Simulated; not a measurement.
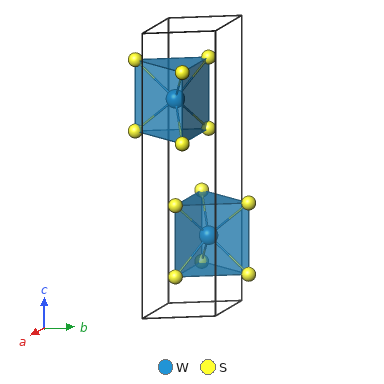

System: WS₂, space group P6_3/mmc (No. 194) (cell built by us, not taken from a database). The picture shows the cell.

Starting cell:
```
CELL_PARAMETERS angstrom
3.16995 0.00000 0.00000
-1.58497 2.74525 0.00000
0.00000 0.00000 12.49107
ATOMIC_POSITIONS crystal
W 0.33333 0.66667 0.25000
W 0.66667 0.33333 0.75000
S 0.66667 0.33333 0.37511
S 0.66667 0.33333 0.12489
S 0.33333 0.66667 0.87511
S 0.33333 0.66667 0.62489
```

How it was computed, with an electronic-structure code: Born effective charges by linear response at the zone centre, in units of the proton charge, Cartesian axes of the given cell; DFT, r2SCAN, plane waves, PAW. Level: r2SCAN, no spin polarisation.

| setting | value |
| --- | --- |
| periodic directions | 3 |
| potentials | PAW |
| wave cutoff | 500 eV |
| k mesh | 9×9×2 |

Predict the mean Born effective charge of each atom. The cases: W 1; W 2; S 1; S 2; S 3; S 4.

W 1 and W 2 share the largest size, 0.39 e, and the charges add up to 0.00 e. The diagonal components of each atom differ by at most 0.08 e. The Born charge xx, in e, is −0.415 for W 1, −0.415 for W 2, 0.207 for S 1, 0.207 for S 2, 0.207 for S 3 and 0.207 for S 4. The Born charge zz, in e, is −0.331 for W 1, −0.331 for W 2, 0.166 for S 1, 0.166 for S 2, 0.166 for S 3 and 0.166 for S 4.

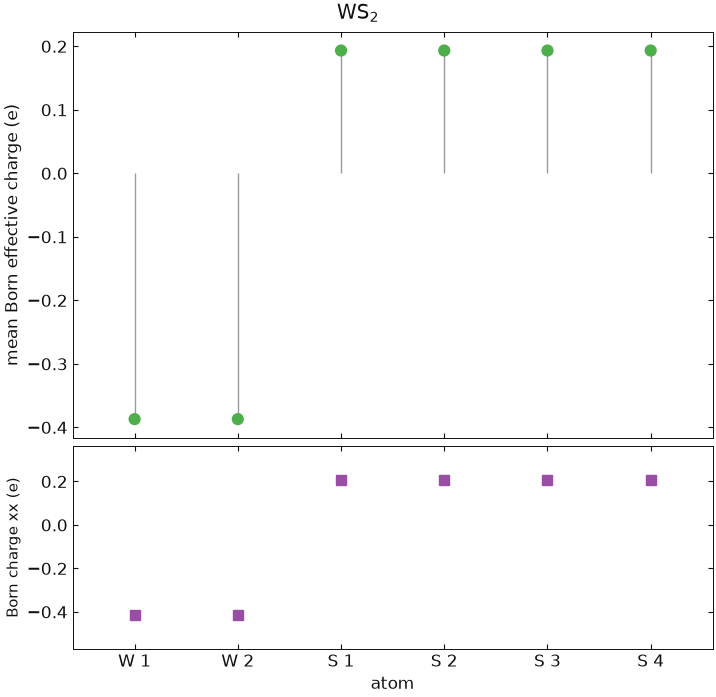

Keep in mind: empty bands loosely converged; reference bands not vouched for.

The run behind this (6 atoms in its input) needed 63 s (wall time) on one NVIDIA H100 GPU, with 2 threads of AMD EPYC 7R13 (Zen 3). The host was shared, so the time is rough. The program was a development build.
